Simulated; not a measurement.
PbO: band-structure calculation

- system: PbO (I4/mmm, 2 atoms in the cell)
- method: DFT, r2SCAN, plane waves, PAW, no spin polarisation

The structure was built on a prototype by a generator. The geometry comes from this level: r2SCAN (a point of a series of strains). It belongs to a series of runs on one base structure; here: biaxial_xy strain -5.4%.

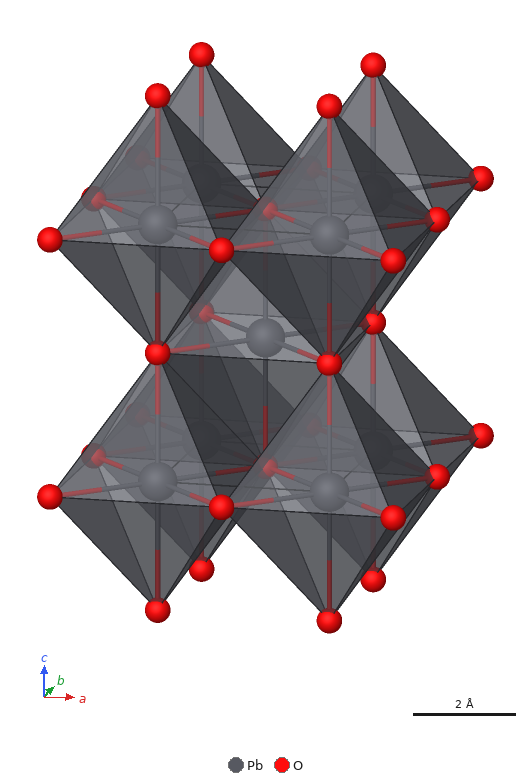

**Figure 1.** The structure (polyhedral view of the cell 2 times as large as that of the calculation, set on its symmetry axes, seen slightly off an axis; polyhedra are completed across the faces of the cell).

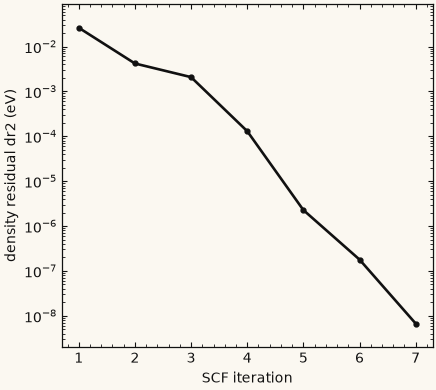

**Figure 2.** Convergence of the self-consistent field: density residual dr2 against the SCF iteration. The residual falls at every step.

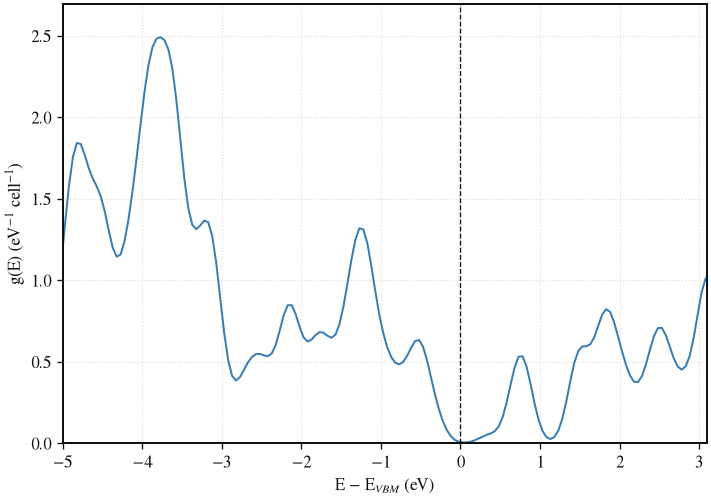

**Figure 3.** Density of states (the curve is built from the levels of the k mesh with Gaussians 0.3 eV wide, which also blur the band edges), with energies from the valence-band top. There is a gap of 0.67 eV on the k-point mesh. Small ripples come from the finite k-point mesh.

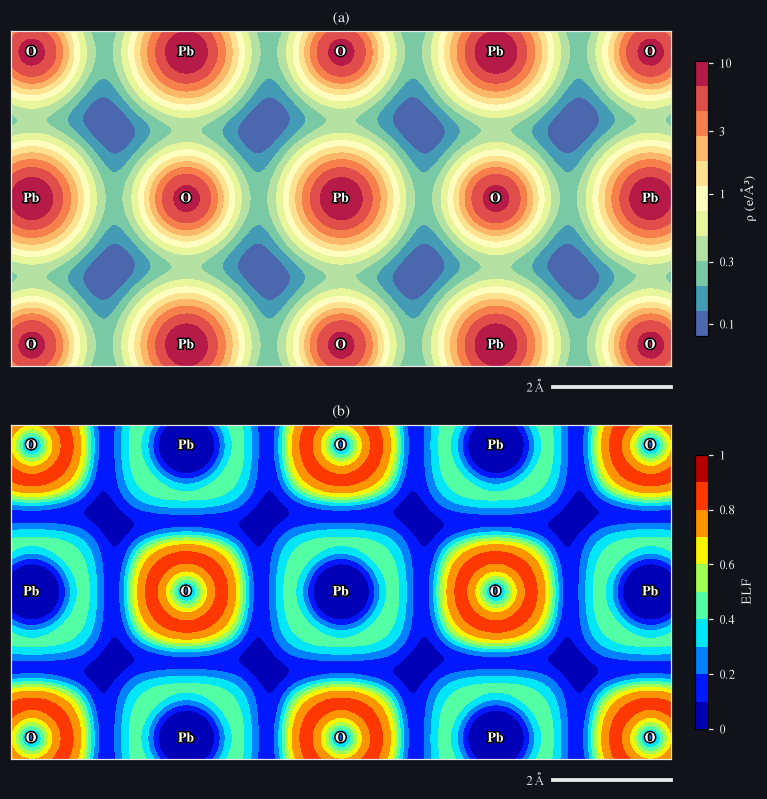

**Figure 4.** (a) valence electron density; (b) ELF on the (110) plane of the conventional cell. The section cuts through Pb and O sites. Pb–O (2.47 Å): ρ is about 0.35 e/Å³ halfway; the ELF is about 0.15 at the midpoint. Pb–O (2.61 Å): the density is about 0.27 e/Å³ at the midpoint; the ELF is about 0.15 at the midpoint, which marks a largely ionic contact. Away from the nuclei the density in this plane falls to 0.08 e/Å³ at its lowest. The fields are those of the smooth PAW valence density.

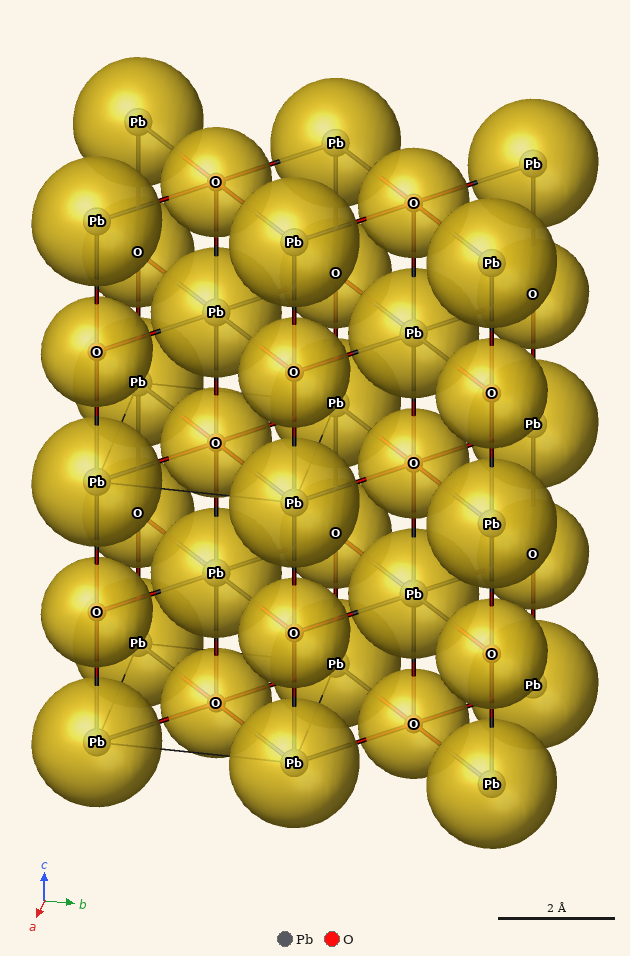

**Figure 5.** Isosurface of the valence charge density (pseudo) at 0.4 e/Å³ (yellow), seen at an oblique angle. Sticks mark near contacts. The outline is the cell set on symmetry axes. At this value the density breaks into separate islands; it holds about 80 % of the electrons treated as valence (semicore included). It is pinched off along the Pb–O (2.47 Å) and Pb–O (2.61 Å) contacts. On the grid the lowest density along these lines, outside the cores, is 0.33 e/Å³ (Pb–O, 2.47 Å) and 0.26 e/Å³ (Pb–O, 2.61 Å).

The input that produced these results follows, with the program's output.

Input file:
```yaml
crystal:
  lattice:
    - [0.0, 2.466808159, 2.6065174968]
    - [2.466808159, 0.0, 2.6065174968]
    - [2.466808159, 2.466808159, 0.0]
  atoms:
    - { symbol: Pb, position: [0.0, 0.0, 0.0] }
    - { symbol: O, position: [0.5, 0.5, 0.5] }
kpoints:
  mp_grid: { grid: [8, 8, 8] }
  band_path:
    path:
      - [0.0, 0.0, 0.0]
      - [0.5, 0.0, 0.5]
      - [0.625, 0.25, 0.625]
      - [0.375, 0.375, 0.75]
      - [0.5, 0.5, 0.5]
      - [0.5, 0.25, 0.75]
      - [0.5, 0.45, 0.55]
      - [0.107096, 0.114095, -0.448161]
      - [-0.097656, 0.006592, 0.459554]
    npoints: 1
hamiltonian:
  xc: r2scan
scf:
  occupations: { method: fermi_dirac, width: 0.02 }
  n_extra_bands: 4
output:
  forces: true
  stress: true
  eigenvalues: true
  write_density: true
  write_potential: true
  elf: true
  volumetric_format: npy
```

Run as:
```bash
dft run input.yaml --threads 4 --pin off --max-ram 3686MiB --backend cpu --events-out ev --progress --plain --runs-dir out
```

Log:
```
scf.n_extra_bands = 4 over 10 filled bands (N_el = 20.0): the run solves 14 bands
Engine: dft, x86_64-unknown-linux-gnu
Pseudopotentials: kind: paw
Pseudopotential: Pb, paw, valence charge 14, recommended cutoff 500 eV (meta_gga), Pb.paw
Pseudopotential: O, paw, valence charge 6, recommended cutoff 500 eV (meta_gga), O.paw
Functional definition: r2SCAN
  parameter k0 = 0.174
  parameter k1 = 0.065
  parameter a1 = 4.9479
  exchange = r2scan_x(k0 = k0, k1 = k1, a1 = a1)
  correlation = r2scan_c
Crystal: 2 atoms, lattice volume = 31.722 Å³
Basis set: ecut = 500 eV, 805 PW (Γ), exchange–correlation on 108×108×108 points (64 copies of the dense FFT grid, shifted against one another)
Bands: 14, of which v1, the nominal top of the filled ones, is band 10 counted from 1 (9 counted from 0)
Symmetry: 16 space group operations
Space group: I4/mmm (ITA 139), of the structure as read, at distance tolerance 3.2e-5 Å
k-points: 59 of 512
Non-local potential: Pb, projectors of the file, l = 0: 2, l = 1: 2, l = 2: 2, l = 3: 2
Non-local potential: O, projectors of the file, l = 0: 2, l = 1: 2, l = 2: 1
PAW form: soft (Blöchl's): semilocal exchange-correlation on the pseudo side does not see the compensation charge
PAW frozen core: Pb, regenerated for the run's functional (the file was generated under x = pbe(κ = 0.804, μ = 0.2195149727645171), c = pbe(β = 0.06672455060314922))
PAW frozen core: O, regenerated for the run's functional (the file was generated under x = pbe(κ = 0.804, μ = 0.2195149727645171), c = pbe(β = 0.06672455060314922))
PAW one-centre angular grid: Pb, 590 points (default); XC on 160 Gauss nodes
PAW one-centre angular grid: O, 302 points (default); XC on 160 Gauss nodes
Initial density: superposition of atomic densities (neutral atoms: chi_scale 0, normalization atom), corrected by the library's trained network
Initial wavefunctions: pseudopotential atomic-orbital guess
Functional: x = r2scan, c = r2scan; τ floored in thin density (d = 2e-4 eV/Å³)
SCF iter   1: F=—  HF=-12488.613945 eV  |F-HF|=—  |Δ(HF+E_count)|=         —  Δρ=9.28e-3  dr2=2.62e-2  dr2_τ=4.06e-2  ethr=1.77e-3  ⟨swp⟩=6.3  Hψ=4854  notcnv=0
preconditioner: auto → none  [insulator: Δε(μ)=0.665 eV  Ē_g=18.937 eV  σ=0.020 eV  W_gap=1.00  n_scr=10 (ndim 8)  ℏωp=29.5 eV  f_vac=0.000  D(μ)=0.00/eV (n_scr^D=0)  ε∞_Penn≈3.4]
SCF iter   2: F=—  HF=-12488.646887 eV  |F-HF|=—  |Δ(HF+E_count)|=   3.29e-2  Δρ=5.58e-3  dr2=4.19e-3  dr2_τ=1.28e-3  ethr=1.31e-4  ⟨swp⟩=2.8  Hψ=2241  notcnv=0
SCF iter   3: F=—  HF=-12488.646515 eV  |F-HF|=—  |Δ(HF+E_count)|=   3.72e-4  Δρ=2.23e-3  dr2=2.08e-3  dr2_τ=1.80e-4  ethr=2.09e-5  ⟨swp⟩=2.5  Hψ=1715  notcnv=0
SCF iter   4: F=—  HF=-12488.646097 eV  |F-HF|=—  |Δ(HF+E_count)|=   4.18e-4  Δρ=9.99e-4  dr2=1.30e-4  dr2_τ=2.37e-5  ethr=1.04e-5  ⟨swp⟩=2.1  Hψ=1221  notcnv=0
SCF iter   5: F=—  HF=-12488.646071 eV  |F-HF|=—  |Δ(HF+E_count)|=   2.51e-5  Δρ=1.34e-4  dr2=2.27e-6  dr2_τ=3.06e-7  ethr=6.52e-7  ⟨swp⟩=2.0  Hψ=1013  notcnv=0
SCF iter   6: F=—  HF=-12488.646075 eV  |F-HF|=—  |Δ(HF+E_count)|=   4.00e-6  Δρ=2.83e-5  dr2=1.79e-7  dr2_τ=1.87e-8  ethr=1.13e-8  ⟨swp⟩=2.5  Hψ=1313  notcnv=0
SCF iter   7: F=-12488.646075 eV  HF=-12488.646075 eV  |F-HF|=5.05e-9  |Δ(HF+E_count)|=   1.49e-8  Δρ=4.65e-6  dr2=6.72e-9  dr2_τ=1.85e-10  ethr=5.00e-10  ⟨swp⟩=9.6  Hψ=5538  notcnv=0
SCF 1 converged in 7 iterations: F = -12488.646075 eV  dr2 = 6.72e-9
  greatest PAW one-centre occupation: 0.984 electrons in one spin orbital (limit 2), on the Pb atom at site 0 (counted from 0), in its partial waves of l = 2
NSCF: frozen V_eff on 9 k-points
SCF converged after 7 iterations
Free energy (F): -12488.646075 eV
Harris-Foulkes:  -12488.646075 eV  (|F-HF|=5.05e-9)
Internal energy: -12488.646075 eV  (E = F + TS)
E sigma→0 (E₀):  -12488.646075 eV
Fermi energy:    12.703975 eV
--- Per-component energies (eV) ---
  E_band       = 1.292799
  E_kinetic    = 465.895175
  E_local      = -1137.374855  (includes V_loc(G=0)·N_el)
  E_nonlocal   = 398.860916
  E_hartree    = 442.463540
  E_xc         = -284.325694
  E_vxc        = -253.906635  (∫ρ·V_xc dr)
  E_paw        = -10590.191142  (= ΣΔE_a)
  E_vpaw       = -374.366174  (= ΣTr[D̂ρ^β])
  E_aug_tail   = 0.000983  (compensation charges beyond the density's cutoff)
  E_vtau       = 17.254575  (kinetic-family band-sum trace: ∫τ·v_τ [+ j·A + Jᵃ·Aᵃ] dr)
  E_ewald      = -1784.908560
  E_core_change = 0.933561  (= ΣΔE_core)
  E_smearing   = -0.000000  (= −TS)
  E_closure    = 0.000000  (closes the sum)
  Σ components = -12488.646075   (vs F -12488.646075, Δ=0.00e0)
--- Forces (eV/Å), atoms counted from 1 ---
  atom   1  Pb    -0.00000000     0.00000000    -0.00000000
  atom   2  O      0.00000000     0.00000000    -0.00000000
  max |Σ_I F_I| component: 1.18e-29 eV/Å
--- Stress (GPa, compression-positive) ---
       18.310514       0.000000       0.000000
        0.000000      18.310514       0.000000
        0.000000       0.000000       7.772399
  P = ⅓ Tr σ = 14.7978 GPa (147.978 kbar)
--- Band table (eV; the first three rows and the last of 59) ---
  k-point 0: bands = ["-7.5254", "-4.9681", "-4.9369", "-4.9369", "-4.8049", "-4.7224", "4.6322", "8.9178", "8.9178", "9.2362", "21.0929", "22.5003", "22.5003", "22.9397"]
  k-point 1: bands = ["-7.4166", "-4.9555", "-4.9344", "-4.9196", "-4.8096", "-4.7407", "4.2843", "9.0177", "9.1589", "9.4969", "19.3352", "20.8319", "21.5589", "22.6448"]
  k-point 2: bands = ["-7.1385", "-4.9596", "-4.9405", "-4.9010", "-4.7785", "-4.7605", "3.6137", "9.2723", "9.3345", "10.4186", "16.4149", "19.1880", "20.0174", "22.6605"]
  k-point 58: bands = ["-7.4475", "-5.0885", "-4.6865", "-4.6865", "-4.6350", "-3.8226", "5.7822", "6.2625", "7.9765", "7.9765", "16.4306", "19.7053", "19.9555", "19.9555"]
```

File bands.tsv:
```
# k_distance	band_0	band_1	band_2	band_3	band_4	band_5	band_6	band_7	band_8	band_9	band_10	band_11	band_12	band_13
# fermi_ev = 12.703975
# lock_threshold_ev = 1e-6
# [0, 0, 0] at k_distance = 0.000000
# [0.5, 0, 0.5] at k_distance = 1.273546
# [0.625, 0.25, 0.625] at k_distance = 1.711911
# [0.375, 0.375, 0.75] at k_distance = 2.484985
# [0.5, 0.5, 0.5] at k_distance = 3.237260
# [0.5, 0.25, 0.75] at k_distance = 4.113990
# [0.5, 0.45, 0.55] at k_distance = 4.815375
# [0.107096, 0.114095, -0.448161] at k_distance = 6.645088
# [-0.097656, 0.006592, 0.459554] at k_distance = 8.850883
# levels_relative_to = fermi_ev
# free_energy_ev = -12488.646075
# largest_residual_norms_ev = 2.819e-4 1.023e-3 1.041e-3 8.446e-4 9.594e-4 2.917e-4 5.928e-4 1.591e-3 2.483e-3 1.564e-3 7.159e-4 1.748e-3 1.029e-3 1.867e-3
0.000000	-20.229385	-17.672056	-17.640904	-17.640904	-17.508898	-17.426361	-8.071727	-3.786169	-3.786169	-3.467767	8.388912	9.796326	9.796326	10.235768
1.273546	-20.156463	-17.794085	-17.406046	-17.384787	-17.322081	-16.294987	-6.936545	-6.414120	-5.086272	-4.578246	4.259740	6.304051	6.440117	7.140079
1.711911	-19.977368	-17.708244	-17.471917	-17.468108	-17.388633	-16.546114	-8.073544	-6.354518	-4.207176	-2.773111	3.323135	4.285605	6.221799	9.714513
2.484985	-19.911718	-17.694529	-17.489843	-17.443852	-17.422988	-16.765081	-8.256658	-6.255368	-4.072749	-2.490335	3.623929	3.675045	6.653959	10.397109
3.237260	-19.397361	-17.707483	-17.693368	-17.650132	-17.417797	-17.382410	-9.825817	-3.157528	-3.028711	-0.523439	0.326382	4.842431	5.668397	10.795418
4.113990	-19.908589	-17.609431	-17.576051	-17.496125	-17.398215	-16.655260	-7.988981	-5.817214	-5.749261	-1.319525	3.805071	4.277793	4.441744	12.745163
4.815375	-19.463581	-17.684389	-17.669729	-17.614659	-17.412051	-17.349201	-9.726298	-3.564006	-3.173727	-0.057749	0.064858	4.738051	5.690905	11.407167
6.645088	-19.481760	-17.677170	-17.639535	-17.624559	-17.424673	-17.326002	-9.678606	-3.855368	-3.130630	-0.030139	0.190574	4.564159	5.799976	11.745413
8.850883	-19.506248	-17.689021	-17.663744	-17.584806	-17.394934	-17.321876	-9.675887	-3.679133	-3.245671	-0.112361	0.102872	4.929408	5.488447	11.577403
```

File rho_z.tsv:
```
# z_ang	rho[e/angstrom^3]
# format = dft-planar-average/11
# lattice	0.000000000	2.466808159	2.606517497
# lattice	2.466808159	0.000000000	2.606517497
# lattice	2.466808159	2.466808159	0.000000000
# sites	2
# site	82	0.000000000	0.000000000	0.000000000
# site	8	2.466808159	2.466808159	2.606517497
0.000000	1.040311e0
0.129207	1.008610e0
0.258414	9.217531e-1
0.387622	8.004620e-1
0.516829	6.687475e-1
0.646036	5.475677e-1
0.775243	4.532531e-1
0.904450	3.966931e-1
1.033657	3.844125e-1
1.162865	4.178082e-1
1.292072	4.874700e-1
1.421279	5.719631e-1
1.550486	6.453833e-1
1.679693	6.871478e-1
1.808900	6.871478e-1
1.938108	6.453833e-1
2.067315	5.719631e-1
2.196522	4.874700e-1
2.325729	4.178082e-1
2.454936	3.844125e-1
2.584143	3.966931e-1
2.713351	4.532531e-1
2.842558	5.475677e-1
2.971765	6.687475e-1
3.100972	8.004620e-1
3.230179	9.217531e-1
3.359386	1.008610e0
```

File v_z.tsv:
```
# z_ang	v_es[eV]	v_tot[eV]
# format = dft-planar-average/11
# xc	r2scan
# density_cutoff_ev	2000
# datasets	Pb=:simpson_from_first_knot:soft:shift=0	O=:simpson_from_first_knot:soft:shift=0
# lattice	0.000000000	2.466808159	2.606517497
# lattice	2.466808159	0.000000000	2.606517497
# lattice	2.466808159	2.466808159	0.000000000
# sites	2
# site	82	0.000000000	0.000000000	0.000000000
# site	8	2.466808159	2.466808159	2.606517497
0.000000	1.145298e0	-1.211673e1
0.129207	1.230855e0	-1.195410e1
0.258414	1.516662e0	-1.142508e1
0.387622	2.049705e0	-1.055391e1
0.516829	2.906213e0	-9.308055e0
0.646036	4.119595e0	-7.654541e0
0.775243	5.714097e0	-5.713460e0
0.904450	7.403444e0	-3.807723e0
1.033657	8.628711e0	-2.459640e0
1.162865	9.265083e0	-1.839307e0
1.292072	9.384360e0	-1.791854e0
1.421279	9.116172e0	-2.113061e0
1.550486	8.770378e0	-2.487141e0
1.679693	8.568857e0	-2.665111e0
1.808900	8.568857e0	-2.665111e0
1.938108	8.770378e0	-2.487141e0
2.067315	9.116172e0	-2.113061e0
2.196522	9.384360e0	-1.791854e0
2.325729	9.265083e0	-1.839307e0
2.454936	8.628711e0	-2.459640e0
2.584143	7.403444e0	-3.807723e0
2.713351	5.714097e0	-5.713460e0
2.842558	4.119595e0	-7.654541e0
2.971765	2.906213e0	-9.308055e0
3.100972	2.049705e0	-1.055391e1
3.230179	1.516662e0	-1.142508e1
3.359386	1.230855e0	-1.195410e1
```

Key numbers:

- outcome: converged
- space group (tolerance 0.01 Å): I4/mmm (139)
- electrons treated: 20
- free energy: −12488.6461 eV
- Fermi energy: 12.704 eV
- band gap: 0.09 eV
- pressure: 14.80 GPa
- largest force (length of the vector): under 0.001 eV/Å
- hardware: 4 threads of an x86-64 CPU, shared host
- wall time: 6 s (CPU time 12 s)
- peak memory: 0.44 GiB

Spin–orbit coupling is left out, which matters for Pb.
